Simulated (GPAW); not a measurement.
**C$_{2}$H$_{3}$B (charge −1): calculation of the molecule and its ions (part 1 of 4)**

The run: calculation of the molecule and its ions of C$_{2}$H$_{3}$B, charge −1, multiplicity 2, SMILES [BH2-]C#C. Method and program: BLYP/dzp, UKS, scalar-relativistic datasets (GPAW 26.7.0).

The geometry comes from this level: GFN2-xTB.

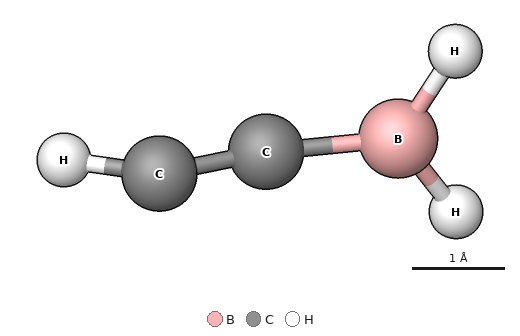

Fig. 1: The structure as given in the input (ball-and-stick view, seen at a tilt). Bond lengths as drawn: B–C 1.46 Å, B–H 1.22 Å, C–C 1.25 Å and C–H 1.08 Å.

### The input (run.py)
```python
from ase import Atoms
from gpaw import GPAW, setup_paths
from gpaw.atom.configurations import parameters
from gpaw.atom.generator import Generator
from gpaw.utilities.adjust_cell import adjust_cell

# Atomic positions
atoms = Atoms('BCCHHH',
    positions=[[ -0.791940,   0.490860,  -0.562860],
               [  0.278910,  -0.170930,   0.184940],
               [  1.317630,  -0.705910,   0.621920],
               [ -1.626060,  -0.143190,  -1.186300],
               [ -0.929720,   1.701840,  -0.551890],
               [  1.751180,  -1.172680,   1.494200]])
adjust_cell(atoms, 7.0, h=0.2)

# No datasets are shipped for this functional: make them
for symbol in ['B', 'C', 'H']:
    Generator(symbol, xcname='BLYP', scalarrel=True, nofiles=True, txt=None).run(**parameters[symbol])
setup_paths.insert(0, '.')

energies = {}
for name, charge, unpaired in [('start', -1, 1), ('oxidised', 0, 0), ('reduced', -2, 2)]:
    atoms.set_initial_magnetic_moments([unpaired / len(atoms)] * len(atoms))
    dft = GPAW(mode='lcao',
               basis='dzp',
               h=0.2,
               xc='BLYP',
               charge=charge,
               occupations={'name': 'fermi-dirac', 'width': 0.0, 'fixmagmom': unpaired > 0},
               maxiter=100,
               symmetry='off',
               txt='-')
    atoms.calc = dft
    energies[name] = atoms.get_potential_energy()
    print(f'{name:10} {energies[name]:12.5f} eV')

ip = energies['oxidised'] - energies['start']
print(f'Vertical IP = {ip:.3f} eV')
ea = energies['start'] - energies['reduced']
print(f'Vertical EA             {ea:.3f} eV')
```

Machine: 1 thread of Intel Xeon (Granite Rapids), 192 GiB of memory available, shared host.

Command:
```bash
python run.py
```

### Output
```
__  _  _
 | _ |_)|_||  |
 |__||  | ||/\| - 26.7.0

units:  Angstrom and eV
cores:  1
OpenMP: False

Versions:
  Python: 3.12.14
  ASE:    3.29.0
  Numpy:  2.5.5
  Scipy:  1.18.1
  Libxc:  7.0.0

        _gpaw.cpython-312-x86_64-linux-gnu.so

Input parameters:
  mode=LCAO(),
  basis={'default': 'dzp'},
  charge=-1,
  h=0.2,
  maxiter=100,
  occupations=Occupations(name='fermi-dirac', width=0.0, fixmagmom=True),
  symmetry=Symmetry(point_group=False, time_reversal=False),
  xc=XC(name='BLYP')
            .------------------------------------------.
           /|                                          |
          / |                                          |
         /  |                                          |
        /   |                                          |
       /    |                                          |
      /     |                                          |
     /      |                                          |
    /       |                                          |
   /        |                                          |
  /         |                                          |
 *          |                                          |
 |          |                                          |
 |          |                                          |
 |          |                                          |
 |          |                  H                       |
 |          |             H C C                        |
 |          |             B                            |
 |          |           H                              |
 |          |                                          |
 |          |                                          |
 |          .------------------------------------------.
 |         /                                          /
 |        /                                          /
 |       /                                          /
 |      /                                          /
 |     /                                          /
 |    /                                          /
 |   /                                          /
 |  /                                          /
 | /                                          /
 |/                                          /
 *------------------------------------------*

Atoms  # Å, Bohr magnetons
|   | symbol |         x |         y |        z |    initial magnetic moments |
|---|--------|-----------|-----------|----------|-----------------------------|
| 0 |      B |  7.945500 |  9.026280 | 7.683190 | ( 0.0000,  0.0000,  0.1667) |
| 1 |      C |  9.016350 |  8.364490 | 8.430990 | ( 0.0000,  0.0000,  0.1667) |
| 2 |      C | 10.055070 |  7.829510 | 8.867970 | ( 0.0000,  0.0000,  0.1667) |
| 3 |      H |  7.111380 |  8.392230 | 7.059750 | ( 0.0000,  0.0000,  0.1667) |
| 4 |      H |  7.807720 | 10.237260 | 7.694160 | ( 0.0000,  0.0000,  0.1667) |
| 5 |      H | 10.488620 |  7.362740 | 9.740250 | ( 0.0000,  0.0000,  0.1667) |

Unit cell  # Å
| periodic |         x |         y |         z |   lengths |    angles |
|----------|-----------|-----------|-----------|-----------|-----------|
|       no | 17.600000 |  0.000000 |  0.000000 | 17.600000 | 90.000000 |
|       no |  0.000000 | 17.600000 |  0.000000 | 17.600000 | 90.000000 |
|       no |  0.000000 |  0.000000 | 16.800000 | 16.800000 | 90.000000 |

Number of symmetries: 1
Symmetry operations  # r_c * U_cc + t_c -> r_c
|   | kind |            matrix            |
|---|------|------------------------------|
| 0 |  E   |  1, 0, 0,  0, 1, 0,  0, 0, 1 |

BZ-sampling:
  Number of BZ points: 1
  Number of IBZ points: 1

  Monkhorst-Pack size: [1, 1, 1]
  Monkhorst-Pack shift: [0, 0, 0]

K-points  # in reciprocal-cell coordinates
|   |                                coordinates |     weight |
|---|--------------------------------------------|------------|
| 0 | (  0.00000000,   0.00000000,   0.00000000) | 1.00000000 |

basis functions: 54
Spin-components: 2 (collinear spins)
Bands:           14
Projectors:      24
Spin-degeneracy: 1
Datatype:        <class 'float'>

  Storage: CPU
  Wave functions: 12_096 bytes (12_096 per core)

Parallelization:
  kpt:    1
  domain: 1
  band:   1

Density:
  Valence electrons: 14.0
  Components: 2
  Grid points: [88 88 84]
  Charge: -1.0  # |e|

Potential:
  Grid points: [88 88 84]

species:
  B:
    name:    Boron
    Z:       5.0
    valence: 3
    core:    2
    charge:  0.0  # [|e|]
    file:    B.BLYP
    compensation charges:
      type: gauss
      rc: 0.20  # [Å]
      lmax: 2
    cutoffs:
      filter: 1.14  # [Å]
      core: 1.38  # [Å]
    projectors
    | kind |    occ | energy [eV] | rcut [Å] |
    |------|--------|-------------|----------|
    |   2s |  2.000 |      -9.302 |    0.635 |
    |   2p |  1.000 |      -3.537 |    0.635 |
    |    s |        |      17.909 |    0.635 |
    |    p |        |      23.675 |    0.635 |
    |    d |        |       0.000 |    0.635 |

    LCAO basis set for B:
      Name: dzp
      File: B.dzp.basis.gz
      Number of radial functions: 5
      Number of spherical harmonics: 13
        l=0, rc=6.6719 Bohr: 2s-sz confined orbital
        l=1, rc=8.2188 Bohr: 2p-sz confined orbital
        l=0, rc=3.7500 Bohr: 2s-dz split-valence wave
        l=1, rc=4.6094 Bohr: 2p-dz split-valence wave
        l=2, rc=8.2188 Bohr: d-type Gaussian polarization
      Number of RI-basis functions 0

  C:
    name:    Carbon
    Z:       6.0
    valence: 4
    core:    2
    charge:  0.0  # [|e|]
    file:    C.BLYP
    compensation charges:
      type: gauss
      rc: 0.20  # [Å]
      lmax: 2
    cutoffs:
      filter: 1.14  # [Å]
      core: 1.14  # [Å]
    projectors
    | kind |    occ | energy [eV] | rcut [Å] |
    |------|--------|-------------|----------|
    |   2s |  2.000 |     -13.611 |    0.635 |
    |   2p |  2.000 |      -5.237 |    0.635 |
    |    s |        |      13.600 |    0.635 |
    |    p |        |      21.974 |    0.635 |
    |    d |        |       0.000 |    0.635 |

    LCAO basis set for C:
      Name: dzp
      File: C.dzp.basis.gz
      Number of radial functions: 5
      Number of spherical harmonics: 13
        l=0, rc=5.5469 Bohr: 2s-sz confined orbital
        l=1, rc=6.6719 Bohr: 2p-sz confined orbital
        l=0, rc=3.0312 Bohr: 2s-dz split-valence wave
        l=1, rc=3.7500 Bohr: 2p-dz split-valence wave
        l=2, rc=6.6719 Bohr: d-type Gaussian polarization
      Number of RI-basis functions 0

  H:
    name:    Hydrogen
    Z:       1.0
    valence: 1
    core:    0
    charge:  0.0  # [|e|]
    file:    H.BLYP
    compensation charges:
      type: gauss
      rc: 0.15  # [Å]
      lmax: 2
    cutoffs:
      filter: 0.85  # [Å]
      core: 0.53  # [Å]
    projectors
    | kind |    occ | energy [eV] | rcut [Å] |
    |------|--------|-------------|----------|
    |   1s |  1.000 |      -6.535 |    0.476 |
    |    s |        |      20.676 |    0.476 |
    |    p |        |       0.000 |    0.476 |

    LCAO basis set for H:
      Name: dzp
      File: H.dzp.basis.gz
      Number of radial functions: 3
      Number of spherical harmonics: 5
        l=0, rc=6.4219 Bohr: 1s-sz confined orbital
        l=0, rc=3.6094 Bohr: 1s-dz split-valence wave
        l=1, rc=6.4219 Bohr: p-type Gaussian polarization
      Number of RI-basis functions 0

Reference energy: -2766.529348  # eV

eigensolver:
  <gpaw.new.lcao.eigensolver.LCAOEigensolver object at 0x7cd5d88b68a0>
density mixing:
  MSR1-Mixer
  Pratt-step length: 0.05
  Maximum mixing coefficient: 0.75
  Old densities: 10
  SVD Regularization: 0.005
  Good broyden scale: 1.0
  Trust region scale: 1.0
  Backstep threshold: 4.0
  History deletion threshold: 6.0
  Fourier metric: weight=20.0, sigma=0.015

occupation numbers:
  Fixed magnetic moment: 1.000
  # Zero width

FastPoissonSolver using
    Stencil: 6*3+1=19 point O(h^6) finite-difference Laplacian
    FFT axes: []
    FST axes: [np.int64(2), np.int64(0), np.int64(1)]

xc functional:
  name: BLYP with 2 nearest neighbor stencil
interpolation: tri-quintic # 5. degree polynomial

            .------------------------------------------.
           /|                                          |
          / |                                          |
         /  |                                          |
        /   |                                          |
       /    |                                          |
      /     |                                          |
     /      |                                          |
    /       |                                          |
   /        |                                          |
  /         |                                          |
 *          |                                          |
 |          |                                          |
 |          |                                          |
 |          |                                          |
 |          |                  H                       |
 |          |             H C C                        |
 |          |             B                            |
 |          |           H                              |
 |          |                                          |
 |          |                                          |
 |          .------------------------------------------.
 |         /                                          /
 |        /                                          /
 |       /                                          /
 |      /                                          /
 |     /                                          /
 |    /                                          /
 |   /                                          /
 |  /                                          /
 | /                                          /
 |/                                          /
 *------------------------------------------*

Atoms  # Å, Bohr magnetons
|   | symbol |         x |         y |        z |    initial magnetic moments |
|---|--------|-----------|-----------|----------|-----------------------------|
| 0 |      B |  7.945500 |  9.026280 | 7.683190 | ( 0.0000,  0.0000,  0.1667) |
| 1 |      C |  9.016350 |  8.364490 | 8.430990 | ( 0.0000,  0.0000,  0.1667) |
| 2 |      C | 10.055070 |  7.829510 | 8.867970 | ( 0.0000,  0.0000,  0.1667) |
| 3 |      H |  7.111380 |  8.392230 | 7.059750 | ( 0.0000,  0.0000,  0.1667) |
| 4 |      H |  7.807720 | 10.237260 | 7.694160 | ( 0.0000,  0.0000,  0.1667) |
| 5 |      H | 10.488620 |  7.362740 | 9.740250 | ( 0.0000,  0.0000,  0.1667) |

Unit cell  # Å
| periodic |         x |         y |         z |   lengths |    angles |
|----------|-----------|-----------|-----------|-----------|-----------|
|       no | 17.600000 |  0.000000 |  0.000000 | 17.600000 | 90.000000 |
|       no |  0.000000 | 17.600000 |  0.000000 | 17.600000 | 90.000000 |
|       no |  0.000000 |  0.000000 | 16.800000 | 16.800000 | 90.000000 |

Number of symmetries: 1
Symmetry operations  # r_c * U_cc + t_c -> r_c
|   | kind |            matrix            |
|---|------|------------------------------|
| 0 |  E   |  1, 0, 0,  0, 1, 0,  0, 0, 1 |

BZ-sampling:
  Number of BZ points: 1
  Number of IBZ points: 1

  Monkhorst-Pack size: [1, 1, 1]
  Monkhorst-Pack shift: [0, 0, 0]

K-points  # in reciprocal-cell coordinates
|   |                                coordinates |     weight |
|---|--------------------------------------------|------------|
| 0 | (  0.00000000,   0.00000000,   0.00000000) | 1.00000000 |

basis functions: 54
Spin-components: 2 (collinear spins)
Bands:           14
Projectors:      24
Spin-degeneracy: 1
Datatype:        <class 'float'>

  Storage: CPU
  Wave functions: 12_096 bytes (12_096 per core)

Parallelization:
  kpt:    1
  domain: 1
  band:   1

Density:
  Valence electrons: 14.0
  Components: 2
  Grid points: [88 88 84]
  Charge: -1.0  # |e|

Potential:
  Grid points: [88 88 84]

species:
  B:
    name:    Boron
    Z:       5.0
    valence: 3
    core:    2
    charge:  0.0  # [|e|]
    file:    B.BLYP
    compensation charges:
      type: gauss
      rc: 0.20  # [Å]
      lmax: 2
    cutoffs:
      filter: 1.14  # [Å]
      core: 1.38  # [Å]
    projectors
    | kind |    occ | energy [eV] | rcut [Å] |
    |------|--------|-------------|----------|
    |   2s |  2.000 |      -9.302 |    0.635 |
    |   2p |  1.000 |      -3.537 |    0.635 |
    |    s |        |      17.909 |    0.635 |
    |    p |        |      23.675 |    0.635 |
    |    d |        |       0.000 |    0.635 |

    LCAO basis set for B:
      Name: dzp
      File: B.dzp.basis.gz
      Number of radial functions: 5
      Number of spherical harmonics: 13
        l=0, rc=6.6719 Bohr: 2s-sz confined orbital
        l=1, rc=8.2188 Bohr: 2p-sz confined orbital
        l=0, rc=3.7500 Bohr: 2s-dz split-valence wave
        l=1, rc=4.6094 Bohr: 2p-dz split-valence wave
        l=2, rc=8.2188 Bohr: d-type Gaussian polarization
      Number of RI-basis functions 0

  C:
    name:    Carbon
    Z:       6.0
    valence: 4
    core:    2
    charge:  0.0  # [|e|]
    file:    C.BLYP
    compensation charges:
      type: gauss
      rc: 0.20  # [Å]
      lmax: 2
    cutoffs:
      filter: 1.14  # [Å]
      core: 1.14  # [Å]
    projectors
    | kind |    occ | energy [eV] | rcut [Å] |
    |------|--------|-------------|----------|
    |   2s |  2.000 |     -13.611 |    0.635 |
    |   2p |  2.000 |      -5.237 |    0.635 |
    |    s |        |      13.600 |    0.635 |
    |    p |        |      21.974 |    0.635 |
    |    d |        |       0.000 |    0.635 |

    LCAO basis set for C:
      Name: dzp
      File: C.dzp.basis.gz
      Number of radial functions: 5
      Number of spherical harmonics: 13
        l=0, rc=5.5469 Bohr: 2s-sz confined orbital
        l=1, rc=6.6719 Bohr: 2p-sz confined orbital
        l=0, rc=3.0312 Bohr: 2s-dz split-valence wave
        l=1, rc=3.7500 Bohr: 2p-dz split-valence wave
        l=2, rc=6.6719 Bohr: d-type Gaussian polarization
      Number of RI-basis functions 0

  H:
    name:    Hydrogen
    Z:       1.0
    valence: 1
    core:    0
    charge:  0.0  # [|e|]
    file:    H.BLYP
    compensation charges:
      type: gauss
      rc: 0.15  # [Å]
      lmax: 2
    cutoffs:
      filter: 0.85  # [Å]
      core: 0.53  # [Å]
    projectors
    | kind |    occ | energy [eV] | rcut [Å] |
    |------|--------|-------------|----------|
    |   1s |  1.000 |      -6.535 |    0.476 |
    |    s |        |      20.676 |    0.476 |
    |    p |        |       0.000 |    0.476 |

    LCAO basis set for H:
      Name: dzp
      File: H.dzp.basis.gz
      Number of radial functions: 3
      Number of spherical harmonics: 5
        l=0, rc=6.4219 Bohr: 1s-sz confined orbital
        l=0, rc=3.6094 Bohr: 1s-dz split-valence wave
        l=1, rc=6.4219 Bohr: p-type Gaussian polarization
      Number of RI-basis functions 0

Reference energy: -2766.529348  # eV

eigensolver:
  <gpaw.new.lcao.eigensolver.LCAOEigensolver object at 0x7cd5d873d430>
density mixing:
  MSR1-Mixer
  Pratt-step length: 0.05
  Maximum mixing coefficient: 0.75
  Old densities: 10
  SVD Regularization: 0.005
  Good broyden scale: 1.0
  Trust region scale: 1.0
  Backstep threshold: 4.0
  History deletion threshold: 6.0
  Fourier metric: weight=20.0, sigma=0.015

occupation numbers:
  Fixed magnetic moment: 1.000
  # Zero width

FastPoissonSolver using
    Stencil: 6*3+1=19 point O(h^6) finite-difference Laplacian
    FFT axes: []
    FST axes: [np.int64(2), np.int64(0), np.int64(1)]

xc functional:
  name: BLYP with 2 nearest neighbor stencil
interpolation: tri-quintic # 5. degree polynomial

Initialization done in: 17.451 s

convergence criteria:
- Maximum [total energy] change in last 3 cyles: 0.0005 eV / valence electron
- Maximum integral of absolute [dens]ity change: 0.0001 electrons / valence electron
- Maximum integral of absolute [eigenst]ate change: 4e-08 eV^2 / valence electron
maximum number of iterations: 100
```

Timing: the GPAW run behind this (6 atoms in its input) needed 3 min of wall time on one thread of Intel Xeon 6975P-C (Granite Rapids). The machine was shared, so the time is rough.
